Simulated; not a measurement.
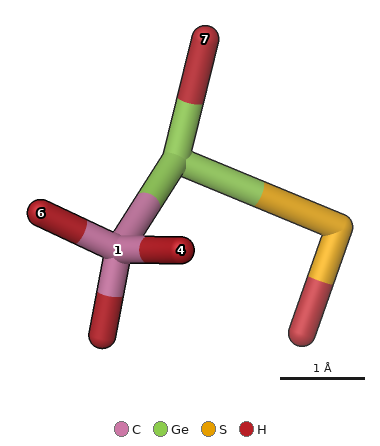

Figure 1. The structure as given in the input (stick view, seen at a tilt; atoms are numbered from 1 in the order of the input). Sticks mark near contacts.

**CH5GeS: energy and gradient calculation**

- system: CH5GeS, multiplicity 2
- method: MP2/aug-cc-pVDZ, UHF

The geometry comes from this level: PBE0-D4/def2-TZVP. Figures and captions count atoms from 1; the log counts them from 0 in places.

Input file:
```yaml
crystal:
  periodic: [false, false, false]
  atoms:
    - symbol: C
      position_ang: [-0.733300, 0.635200, -0.565800]
    - symbol: Ge
      position_ang: [0.934600, -0.393300, -0.399900]
    - symbol: S
      position_ang: [1.033800, -1.391600, 1.591200]
    - symbol: H
      position_ang: [-0.786300, 1.357800, 0.251000]
    - symbol: H
      position_ang: [-1.594800, -0.030400, -0.515000]
    - symbol: H
      position_ang: [-0.745800, 1.162700, -1.520400]
    - symbol: H
      position_ang: [2.173100, 0.541200, -0.392200]
    - symbol: H
      position_ang: [-0.189100, -1.938700, 1.495000]
basis:
  gaussian: {orbitals: aug-cc-pVDZ}
magnetization: {spin_polarized: true, initial_magnetization: 1}
correlation: {method: mp2}
output: {forces: true, orbitals: {seedname: orbitals}}
```

Hardware: 1 thread of Arm Neoverse N1, 16 GiB of memory available, shared host.

Launched with:
```bash
dft run job.yaml --threads 1 --pin off --max-ram 2610MiB --events-out events.jsonl --progress --plain --runs-dir runs
```

Log:
```
Functional definition: HF
  name "HF"
  exchange = exact_x
  correlation = 0
1348 factors; integrals over basis functions are off by at most 1.1e-3 eV
mean field evaluation 1: about -68397.2438 eV, gradient 2.0e1 eV
mean field evaluation 2: about -68397.2447 eV, gradient 2.0e1 eV
mean field evaluation 4: about -68399.9360 eV, gradient 2.2e0 eV
mean field evaluation 8: about -68400.0254 eV, gradient 5.5e-3 eV
mean field -68400.02537157 eV, -2513.6545692029 hartree, gradient 2.6e-6 eV, S^2 0.756188; 0 other end points of the search recorded, 0 dependent functions left out
15 core orbitals not correlated: weight in the atoms' cores, before any rotation towards them, 1.000 or more for the frozen orbitals, at most 0.000 for the correlated occupied ones
reference -68400.02537157 eV, -2513.6545692029 hartree; 15, 14 occupied and 101, 102 virtual orbitals, 1348 factors
second order -11.03370467 eV of doubles, -0.00000000 eV of singles
the calculation of the forces begins
Total energy: -68411.05907624 eV, -2514.0600503705 hartree
Atom 0 at    -0.733300     0.635200    -0.565800 Å, force     0.279148    -0.165982     0.004603 eV/Å
Atom 1 at     0.934600    -0.393300    -0.399900 Å, force     0.147799     0.211196    -0.230070 eV/Å
Atom 2 at     1.033800    -1.391600     1.591200 Å, force     0.249782    -0.038897     0.292707 eV/Å
Atom 3 at    -0.786300     1.357800     0.251000 Å, force    -0.033214     0.229369     0.253849 eV/Å
Atom 4 at    -1.594800    -0.030400    -0.515000 Å, force    -0.290868    -0.207375     0.018678 eV/Å
Atom 5 at    -0.745800     1.162700    -1.520400 Å, force    -0.028665     0.181687    -0.305114 eV/Å
Atom 6 at     2.173100     0.541200    -0.392200 Å, force    -0.080328    -0.085752    -0.023804 eV/Å
Atom 7 at    -0.189100    -1.938700     1.495000 Å, force    -0.243654    -0.124245    -0.010849 eV/Å
Dipole moment:    -0.289566     0.135083    -0.231123 e Å
```

Key numbers:

| quantity | value |
| --- | --- |
| outcome | converged |
| total energy | −2514.060050 hartree |
| SCF energy | −2513.654569 hartree |
| MP2 energy | −2514.060050 hartree |
| correlation energy | −0.405481 hartree |
| basis functions | 131 |
| largest force | 0.387 eV/Å |
| ⟨S²⟩ | 0.756 |
| SCF solution under orbital rotations | stable |
| HOMO of the SCF reference (either spin) | −8.45 eV |
| LUMO of the SCF reference (either spin) | 0.56 eV |
| wall time | 34 s |
| peak memory | 0.47 GiB |
